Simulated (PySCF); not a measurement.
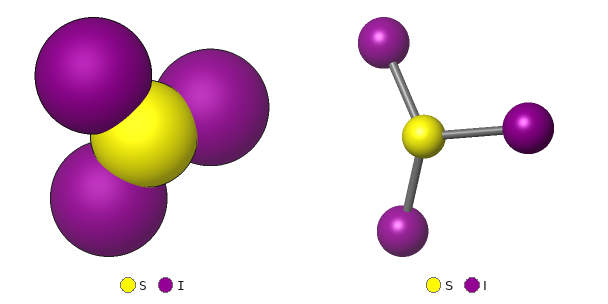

The same structure drawn twice, from different directions.

The species is neutral and a spin doublet. The geometry was computed by an optimisation with PBE0/def2-SVP with core potentials.

Count the atoms of each element.

SI₃, 4 atoms: 1 sulfur and 3 iodine.

Give a SMILES string for it.

I[S](I)I

Count the bonded pairs by element.

3 I–S.

How many atoms are distinct by symmetry?

2: 1 S, 3 I.

Give the symmetry (Schoenflies symbol).

C3v.

More results for the same structure follow; atom numbers are the same in all pictures, views and colours differ.

## Geometry

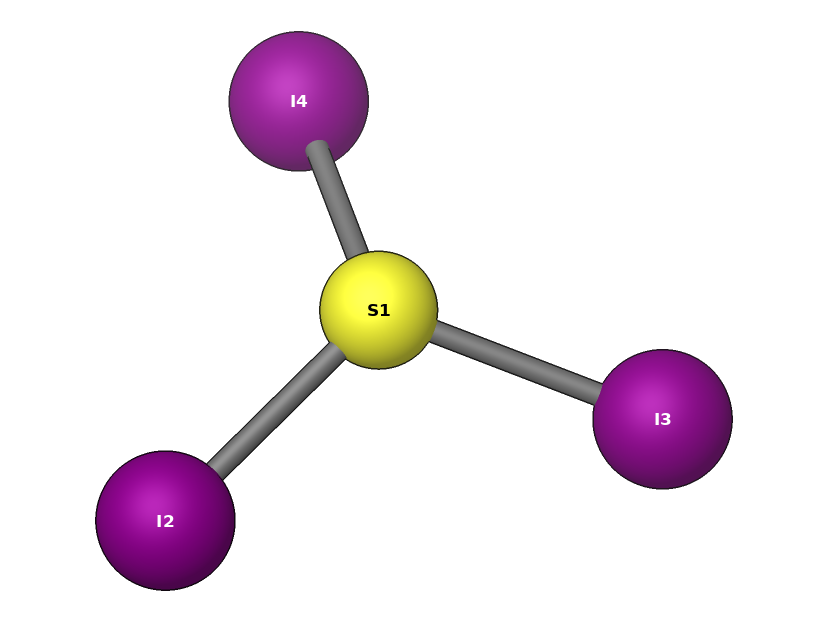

Estimate the angles I2–S1–I3.

```tsv
angle	degrees
I2–S1–I3	114.9
```

## Charges

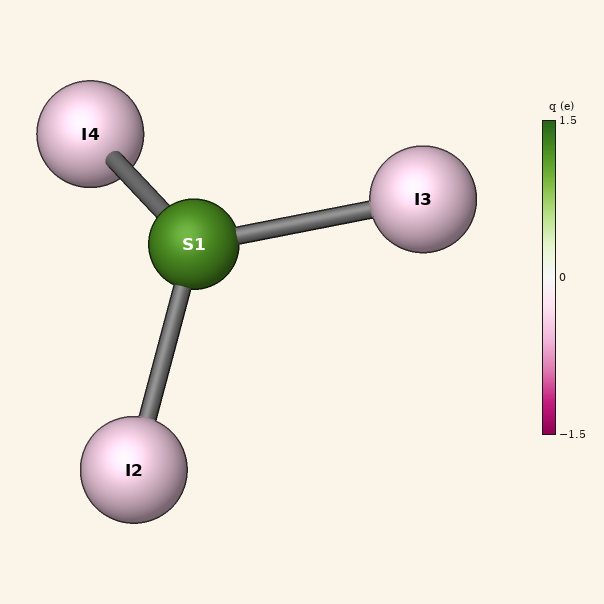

Atoms are coloured by their atomic polar tensor charges. Properties computed with UKS-based PBE0, S def2-SVP, I def2-SVP with ECP28; scalar-relativistic core potentials; density fitting (PySCF 2.14.0).

Give the atomic polar tensor charges atom by atom.

```csv
atom,value (e)
S1,1.19
I2,−0.40
I3,−0.40
I4,−0.40
```

## Electronic properties

Properties computed with UKS-based PBE0, S def2-SVP, I def2-SVP with ECP28; scalar-relativistic core potentials; density fitting (PySCF 2.14.0).

Estimate the ⟨S²⟩ of the determinant.

0.766.

Estimate the HOMO energy (Kohn–Sham orbital).

−6.84 eV.

What is the dipole moment?

0.09 D.

Estimate the harmonic zero-point energy.

5.2 kJ/mol.

## Spin distribution

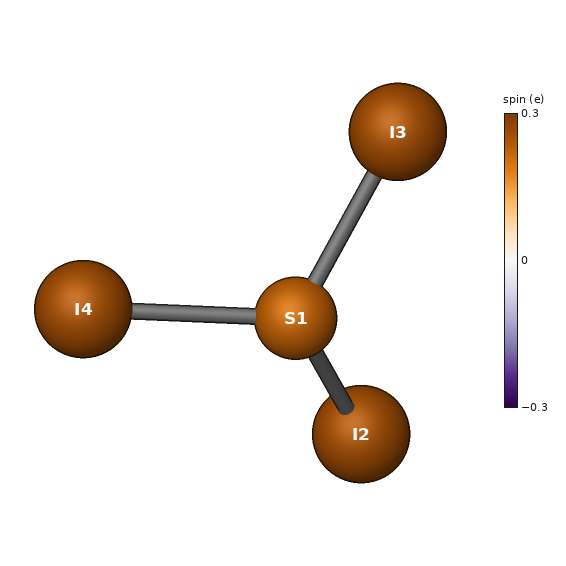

Atoms are coloured by their Mulliken spin populations. Method: UKS-based PBE0, S def2-SVP, I def2-SVP with ECP28; scalar-relativistic core potentials; density fitting (PySCF 2.14.0).

Give the Mulliken spin populations atom by atom.

```csv
atom,value (e)
S1,0.23
I2,0.26
I3,0.26
I4,0.26
```

Mulliken values depend strongly on the basis set. Its softest mode lies under 30 cm⁻¹, so another, bent or twisted shape can't be ruled out.

Cost: the PySCF run behind this (4 atoms in its input) took 31 s of wall time on 4 threads (processor not recorded).
